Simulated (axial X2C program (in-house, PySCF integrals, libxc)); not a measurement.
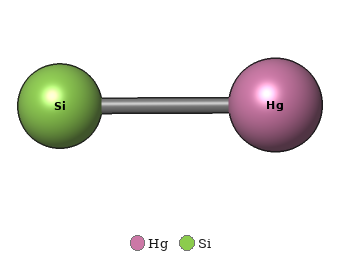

**Figure 1.** The molecule at the reference distance of 2.557 Å.

# Relativistic diatomic calculation for HgSi⁺

- system: HgSi⁺, single determinant with Ω = 1/2.
- method: HF, two-component X2C with atomic mean-field Coulomb and Gaunt terms, Hg dyall-cv3z, Si dyall-v3z (cores contracted) (axial X2C program (in-house, PySCF integrals, libxc))

**Input file**
```
{"zs": [80, 14], "q": 1, "bas": ["dyall-cv3z", "dyall-v3z"], "levels": ["PBE0", "HF", "r2SCAN0"], "cc": true, "r0": 2.49, "thr": -2.0, "nmax": 90, "npts": 10, "nst": 2, "ntry": 6}
```

The line is the task of a batch: nuclear charges, charge, bases, the levels to run, a first guess of the distance and further settings. This report covers HF with spin-orbit coupling. The log is that of the reference distance 2.557 Å.

The run was one of a batch that the task file lists, launched with:
```bash
python <driver script> task.json out
```

**The program's output**
```
two-component X2C + atomic mean field  HF
basis functions 224  fitting functions 1151  grid points 5081
iter        total energy     max residual
   1     -19912.745106135     1.33e+00
   2     -19912.785556926     1.75e-02
   3     -19912.786640139     7.86e-02
   4     -19912.787439538     8.86e-03
   5     -19912.787478229     1.00e-03
   6     -19912.787496589     3.22e-03
   7     -19912.787503943     1.45e-03
   8     -19912.787514522     1.07e-03
   9     -19912.787528325     2.98e-03
  10     -19912.787543380     3.26e-03
  11     -19912.787557571     1.80e-03
  12     -19912.787565822     4.01e-04
  13     -19912.787569112     6.69e-04
  14     -19912.787570209     4.65e-04
  15     -19912.787570924     1.27e-04
  16     -19912.787571373     2.31e-04
  17     -19912.787571618     2.30e-04
  18     -19912.787571714     8.80e-05
  19     -19912.787571753     2.69e-05
  20     -19912.787571772     6.15e-05
  21     -19912.787571779     3.60e-05
  22     -19912.787571781     6.33e-06
  23     -19912.787571781     2.55e-06
converged
one-electron -27715.76248766  Coulomb 7982.32120024  exact exchange -392.60863945  xc functional 0.00000000  nuclear repulsion 231.78665476  atomic mean-field constant -18.52429967
correlated 15  virtual 259  natural virtual 90  E(MP2) -0.497360171  MP2 remainder -0.036275596
iter   CCSD correlation   residual
   1     -0.429657776   1.62e-01
   2     -0.444217543   6.03e-02
   3     -0.446464066   2.75e-02
   4     -0.446407377   9.40e-03
   5     -0.446621044   4.49e-03
   6     -0.446649288   1.99e-03
   7     -0.446643449   8.35e-04
   8     -0.446658402   3.34e-04
   9     -0.446650939   1.50e-04
  10     -0.446652291   8.37e-05
  11     -0.446651241   5.30e-05
  12     -0.446651685   3.59e-05
  13     -0.446651914   2.06e-05
  14     -0.446651958   9.12e-06
  15     -0.446651949   3.69e-06
(T) -0.0180439764364407  T1 0.0302  D1 0.1058  max T2 0.109
```

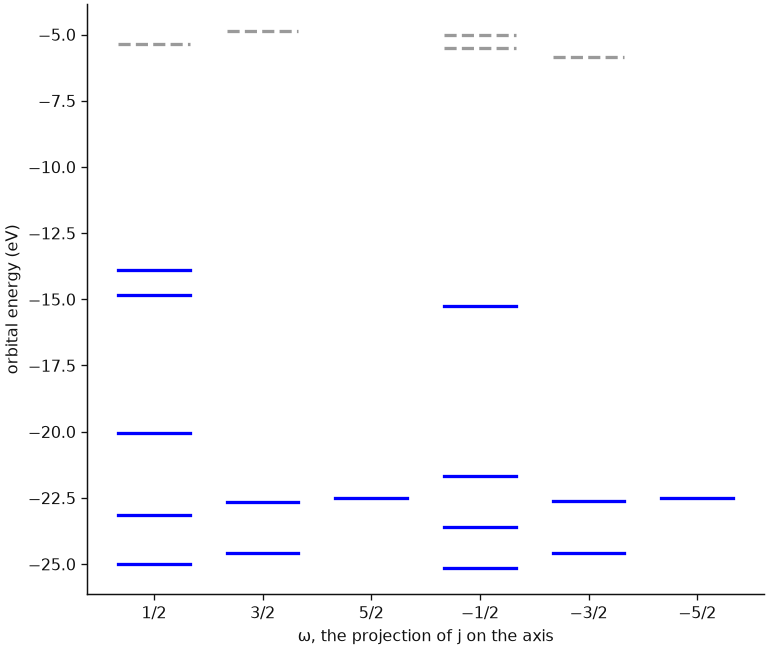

**Figure 2.** Orbital energies near the frontier at 2.56 Å, filled (solid) and empty (dashed). The highest filled spinor (1/2; 88 % Si p, 6 % Hg p) lies at −13.91 eV, the lowest empty one (−3/2; 82 % Si p, 15 % Hg p) at −5.86 eV.

**Outcome**

- outcome: not converged in a step after the SCF shown
- hardware: 1 thread of INTEL XEON PLATINUM @ 2.10GHz (Emerald Rapids), 24 GiB of memory available, shared host
- wall time: 14 s
- peak memory: 0.94 GiB

**Diagnosis**

The SCF whose log is shown converged, but a later step did not. The run therefore gave no full result. Hartree–Fock lacks correlation, so it usually binds too weakly.
